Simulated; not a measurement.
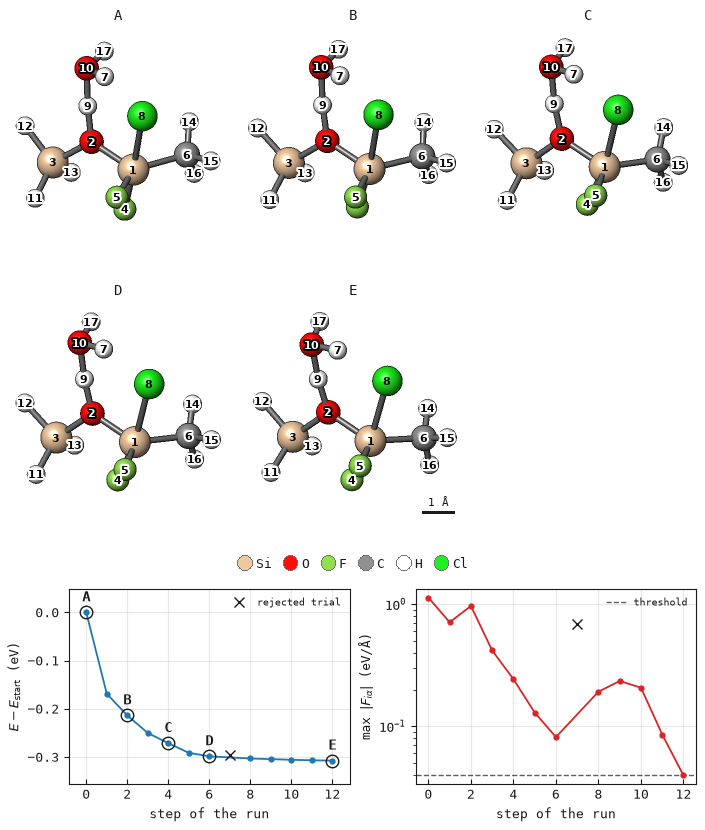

Frames of a constrained relaxation of CH₉ClF₂O₂Si₂, marked on the history of the run. A ball-and-stick model, seen at a tilt.

The reaction that was planned forms Si1–Cl8, H7–O10, O2–H9 and breaks Si1–O2, H7–Cl8, H9–O10 (atoms numbered from 1 in input order).

The calculation used RKS PBE0-D4/def2-SVP.

Input
```yaml
crystal:
  periodic: [false, false, false]
  atoms:
    - {symbol: Si, position_ang: [-0.632500, 0.817100, 0.560100]}
    - {symbol: O, position_ang: [0.303100, 0.097100, -0.696900]}
    - {symbol: Si, position_ang: [-0.005200, 0.269300, -2.336200]}
    - {symbol: F, position_ang: [-1.891700, 1.108000, -0.463900]}
    - {symbol: F, position_ang: [-0.295200, 2.388000, 0.607900]}
    - {symbol: C, position_ang: [-1.547100, -0.390100, 1.697800]}
    - {symbol: H, position_ang: [2.330500, -0.444600, 0.898700]}
    - {symbol: Cl, position_ang: [1.254600, 0.624200, 2.018600]}
    - {symbol: H, position_ang: [1.306300, -0.459700, -0.392300]}
    - {symbol: O, position_ang: [2.366100, -1.021400, 0.055500]}
    - {symbol: H, position_ang: [-0.109800, 1.680900, -2.653200]}
    - {symbol: H, position_ang: [1.208200, -0.368300, -2.845100]}
    - {symbol: H, position_ang: [-1.210400, -0.502400, -2.599200]}
    - {symbol: H, position_ang: [-1.017600, -1.327600, 1.833100]}
    - {symbol: H, position_ang: [-1.670700, 0.049600, 2.682200]}
    - {symbol: H, position_ang: [-2.535200, -0.601100, 1.302500]}
    - {symbol: H, position_ang: [2.146600, -1.919200, 0.330300]}
basis:
  gaussian: {orbitals: def2-SVP}
hamiltonian: {xc: pbe0, dispersion: d4}
relax: {f_tol: 0.04, max_steps: 150, escape_saddle: false, constraints: [{distance: [0, 7]}, {distance: [6, 9]}, {distance: [1, 8]}, {distance: [0, 1]}, {distance: [6, 7]}, {distance: [8, 9]}]}
```

Launched with:
```bash
dft run in.yaml --threads 4 --pin off --events-out ev --progress --plain --max-ram 46080MiB --backend cuda --devices 0, --max-vram 37GiB
```

**What happens along the run?**

H17 moves most after the best rigid fit: 0.72 Å. Largest moves by element: H 0.72 Å, Cl 0.55 Å, O 0.47 Å, F 0.36 Å, C 0.27 Å, Si 0.20 Å. Near-neighbour distances that change, for instance: Si3–F4 2.787 → 2.419 Å, O2–Si3 1.677 → 1.747 Å, Si1–F4 1.649 → 1.701 Å, Si1–C6 1.894 → 1.852 Å. Among the angles between lasting bonds that change: F5–Si1–C6 134.9° → 122.8°, O2–Si1–C6 115.7° → 123.8°, O2–Si1–F4 92.0° → 84.9°. Over 11 accepted moves (12 points after the start) the energy falls by 0.307 eV. Largest force component left free by the constraints: 1.1 eV/Å at the start, 0.04 eV/Å at the end. The line search rejected the trial step at point 7 of the run, counted from 0. The run took about 24 s of wall time on a shared GPU. From step 0 to 2: H12 moves most (0.13 Å), energy −0.214 eV. From step 2 to 4: H atoms move most (0.30 Å), energy −0.058 eV. From step 4 to 6: H17 moves most (0.13 Å), energy −0.027 eV. From step 6 to 12: H17 moves most (0.26 Å), energy −0.009 eV.

Hardware used: one NVIDIA H100 GPU, with 4 threads of AMD EPYC 7R13. The host and GPU were shared, and the program was a development build.
